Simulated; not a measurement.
# C4H4O (SMILES c1ccoc1): RPA@PBE0/def2-SVP

Aim: the vertical ionisation energy of C4H4O at RPA@PBE0/def2-SVP, from 2 runs. 

The calculation is run with an electronic-structure code.

## Step 1: The system as given

C4H4O has 9 atoms, charge 0, and is taken as a singlet. As SMILES, `c1ccoc1`. The shape is that of a PBE0-D4/def2-TZVP optimisation.

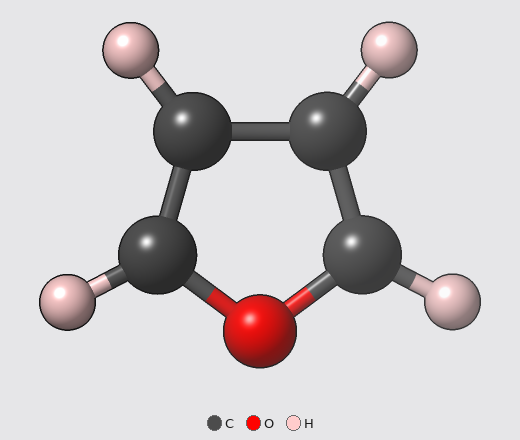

Viewed from a chosen angle; carbon dark grey, oxygen red, hydrogen pink.

## Step 2: The energy at RPA@PBE0/def2-SVP

File molecule.yaml:

```yaml
crystal:
  periodic: [false, false, false]
  atoms:
    - {symbol: C, position_ang: [0.281100, 0.977400, -0.084000]}
    - {symbol: C, position_ang: [0.817600, -0.248800, -0.579600]}
    - {symbol: C, position_ang: [-0.000500, -1.224800, -0.122600]}
    - {symbol: O, position_ang: [-1.001000, -0.697400, 0.616400]}
    - {symbol: C, position_ang: [-0.817300, 0.641100, 0.630900]}
    - {symbol: H, position_ang: [0.663600, 1.973100, -0.240900]}
    - {symbol: H, position_ang: [1.694300, -0.382300, -1.192800]}
    - {symbol: H, position_ang: [-0.006600, -2.296600, -0.230700]}
    - {symbol: H, position_ang: [-1.542600, 1.212000, 1.186300]}
basis:
  gaussian:
    orbitals: def2-SVP
magnetization:
  spin_polarized: false
  initial_magnetization: 0
hamiltonian:
  xc: pbe0
correlation:
  method: rpa
  frozen_orbitals: {C: 1, H: 0, O: 1}
accuracy: high
```

Started as:

```bash
$ dft run molecule.yaml --threads 1 --pin off --max-ram 3480MiB --events-out events.jsonl --progress --plain --runs-dir runs
```

The log of the run:

```text
Warning: RAYON_NUM_THREADS=1 ignored (pool sized by the plan → 1); use --threads N
Functional definition: PBE0
  name "PBE0"
  parameter a = 0.25
  parameter kappa = 0.804
  parameter beta = 0.06672455060314922
  exchange = (1 - a)*pbe_x(kappa = kappa, mu = beta*pi^2/3) + a*exact_x
  correlation = pbe_c(beta = beta)
2169 factors; integrals over basis functions are off by at most 3.3e-9 eV
mean field evaluation 1: about -6242.8744 eV, gradient 4.1e1 eV
mean field evaluation 2: about -6243.2183 eV, gradient 4.1e1 eV
mean field evaluation 4: about -6247.2705 eV, gradient 1.1e1 eV
mean field evaluation 8: about -6247.5364 eV, gradient 7.8e-1 eV
mean field evaluation 16: about -6247.5376 eV, gradient 3.2e-5 eV
mean field -6247.53756132 eV, -229.5927706455 hartree, gradient 4.2e-8 eV, S^2 0.000000; 0 other end points of the search recorded, 0 dependent functions left out
5 core orbitals not correlated: weight in the atoms' cores, before any rotation towards them, 1.000 or more for the frozen orbitals, at most 0.000 for the correlated occupied ones
reference -6216.02288651 eV, -228.4346277075 hartree; 13, 13 occupied and 72, 72 virtual orbitals, 2169 factors
Total energy: -6242.90061423 eV, -229.4223659830 hartree
```

Wall time 11 s (1 thread of Arm Neoverse V2, shared host); peak memory 0.37 GiB.

## Step 3: The doublet cation

File job.yaml:

```yaml
crystal:
  periodic: [false, false, false]
  atoms:
    - {symbol: C, position_ang: [0.281100, 0.977400, -0.084000]}
    - {symbol: C, position_ang: [0.817600, -0.248800, -0.579600]}
    - {symbol: C, position_ang: [-0.000500, -1.224800, -0.122600]}
    - {symbol: O, position_ang: [-1.001000, -0.697400, 0.616400]}
    - {symbol: C, position_ang: [-0.817300, 0.641100, 0.630900]}
    - {symbol: H, position_ang: [0.663600, 1.973100, -0.240900]}
    - {symbol: H, position_ang: [1.694300, -0.382300, -1.192800]}
    - {symbol: H, position_ang: [-0.006600, -2.296600, -0.230700]}
    - {symbol: H, position_ang: [-1.542600, 1.212000, 1.186300]}
basis:
  gaussian: {orbitals: def2-SVP}
total_charge: 1
magnetization: {spin_polarized: true, initial_magnetization: 1}
hamiltonian: {xc: pbe0}
correlation: {method: rpa, frozen_orbitals: {C: 1, H: 0, O: 1}}
accuracy: high
```

Started as:

```bash
$ dft run job.yaml --threads 1 --pin off --max-ram 3480MiB --events-out events.jsonl --progress --plain --runs-dir runs
```

The log of the run:

```text
Warning: RAYON_NUM_THREADS=1 ignored (pool sized by the plan → 1); use --threads N
[... 7 set-up lines as earlier in the session ...]
2169 factors; integrals over basis functions are off by at most 3.3e-9 eV
mean field evaluation 1: about -6231.7493 eV, gradient 3.7e1 eV
mean field evaluation 2: about -6232.1038 eV, gradient 3.7e1 eV
mean field evaluation 4: about -6238.3550 eV, gradient 7.5e0 eV
mean field evaluation 8: about -6238.5820 eV, gradient 7.5e-1 eV
mean field evaluation 16: about -6238.5854 eV, gradient 8.6e-4 eV
mean field -6238.58543575 eV, -229.2637860988 hartree, gradient 9.1e-8 eV, S^2 0.762430; 0 other end points of the search recorded, 0 dependent functions left out
5 core orbitals not correlated: weight in the atoms' cores, before any rotation towards them, 1.000 or more for the frozen orbitals, at most 0.000 for the correlated occupied ones
reference -6208.24037585 eV, -228.1486257162 hartree; 13, 12 occupied and 72, 73 virtual orbitals, 2169 factors
Total energy: -6234.06713044 eV, -229.0977414410 hartree
```

Run time: 16 s. Hardware: 1 thread of Arm Neoverse V2, shared host; peak memory 0.43 GiB.

## Step 4: What came out

At RPA@PBE0/def2-SVP, 5 core orbitals frozen:

```
                                          quantity          value
                       singlet C4H4O: total energy  -229.42237 Eh
   singlet C4H4O: RPA correlation energy (valence)     -987.7 mEh
                      doublet cation: total energy  -229.09774 Eh
  doublet cation: RPA correlation energy (valence)     -949.1 mEh
                              doublet cation: ⟨S²⟩          0.762
vertical ionisation energy (to the doublet cation)       8.833 eV
```

In words: Removing an electron at fixed nuclei costs 8.83 eV (204 kcal/mol).
